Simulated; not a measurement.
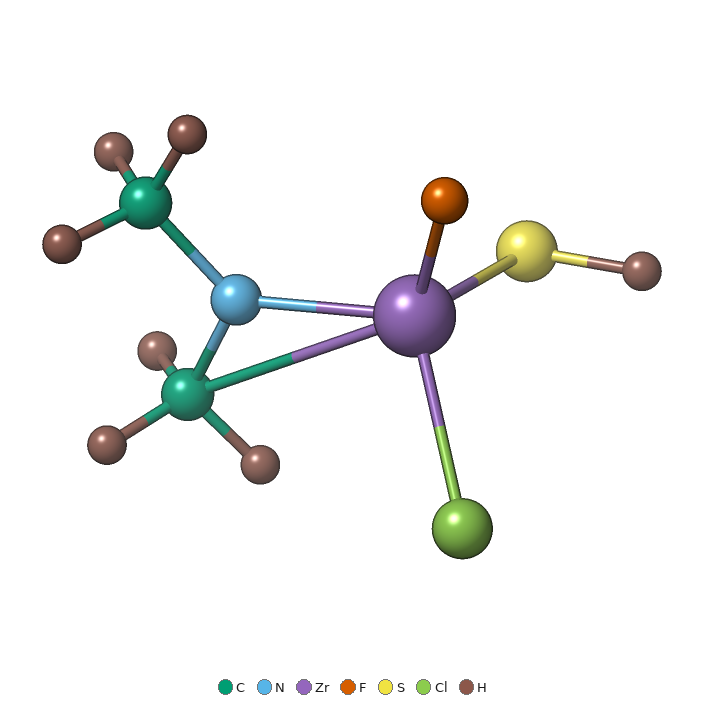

The structure as it stands in the input.

The calculation was set up as follows.

```yaml
crystal:
  periodic: [false, false, false]
  atoms:
    - {symbol: C, position_ang: [0.236636, 0.372590, 1.791666]}
    - {symbol: N, position_ang: [0.288045, -0.005446, 0.399055]}
    - {symbol: C, position_ang: [1.039366, -1.217025, 0.146288]}
    - {symbol: Zr, position_ang: [-0.540413, 0.918176, -1.150460]}
    - {symbol: F, position_ang: [-1.167789, 2.628986, -0.605038]}
    - {symbol: S, position_ang: [-2.400518, -0.597548, -1.633260]}
    - {symbol: Cl, position_ang: [0.963262, 1.000854, -2.977360]}
    - {symbol: H, position_ang: [-0.235234, -0.413784, 2.393794]}
    - {symbol: H, position_ang: [1.244119, 0.544817, 2.191157]}
    - {symbol: H, position_ang: [-0.340436, 1.290830, 1.922577]}
    - {symbol: H, position_ang: [0.602710, -2.068387, 0.682233]}
    - {symbol: H, position_ang: [2.085347, -1.108433, 0.458616]}
    - {symbol: H, position_ang: [1.038275, -1.463760, -0.921044]}
    - {symbol: H, position_ang: [-2.813369, 0.118120, -2.698225]}
basis:
  gaussian: {orbitals: def2-SVP}
magnetization: {spin_polarized: true, initial_magnetization: 0}
hamiltonian: {xc: {name: r2SCAN}}
md: {timestep: 1 fs, n_steps: 20, ensemble: nvt_langevin, temperature: 1000, initial_velocities: maxwell_boltzmann, friction: 0.01, seed: 514}
```

It was started with:

```sh
dft run in.yaml --threads 2 --pin off --events-out ev --progress --plain --max-ram 31744MiB --backend cpu
```

Result (its end):

```
mean field -31023.61192516 eV, -1140.0967096904 hartree, gradient 2.5e-5 eV, S^2 0.000000; 1 other end points of the search recorded, 0 dependent functions left out
the calculation of the forces begins
reference -31023.61197046 eV, -1140.0967113549 hartree; 40, 40 occupied and 118, 118 virtual orbitals, 1720 factors
md step    20: t =    20.00 fs  T =   686.7 K  F+E_penalty+E_count = -31023.61192516 eV  E_kin = 1.242756 eV  (38 SCF iters)
Total energy: -31023.61197046 eV, -1140.0967113549 hartree
Atom 0 at     0.512868     0.385724     1.725038 Å, force    -1.098573    -1.317741     2.624428 eV/Å
Atom 1 at     0.337930     0.054795     0.383930 Å, force     0.214181     0.634762    -2.018981 eV/Å
Atom 2 at     1.108497    -1.103292     0.011730 Å, force     0.079367    -2.408833     0.933750 eV/Å
Atom 3 at    -0.564813     0.970345    -1.159973 Å, force    -0.777750    -0.694549     0.382378 eV/Å
Atom 4 at    -1.183432     2.642989    -0.477691 Å, force     0.071107     0.008374    -0.187879 eV/Å
Atom 5 at    -2.468530    -0.645403    -1.623960 Å, force     0.894227     0.029636     0.404481 eV/Å
Atom 6 at     1.011648     0.826742    -2.924664 Å, force     0.055962     0.174460    -0.106790 eV/Å
Atom 7 at    -0.056421    -0.365736     2.318507 Å, force     0.119682    -0.171276     0.159672 eV/Å
Atom 8 at     1.502980     0.297421     2.139988 Å, force     1.262038    -0.005069    -0.224637 eV/Å
Atom 9 at     0.118272     1.279297     2.162800 Å, force    -0.554825     1.484055    -0.598117 eV/Å
Atom 10 at     1.343593    -1.741994     0.931622 Å, force    -0.761543     0.471415    -0.652504 eV/Å
Atom 11 at     2.134354    -0.903432    -0.299267 Å, force     0.290854     0.435258    -0.760916 eV/Å
Atom 12 at     0.579419    -1.829635    -0.682584 Å, force     0.517003     0.902572     0.302163 eV/Å
Atom 13 at    -3.372109     0.212445    -2.095089 Å, force    -0.311729     0.456937    -0.257048 eV/Å
Dipole moment:     0.240339     0.016850     0.485885 e Å
```

The calculation finished and met its thresholds.

Cost: the run behind this (14 atoms in its input) took 5 min of wall time on 2 threads of AMD EPYC 7R13. The host was shared, so the time is rough. The program was a development build.
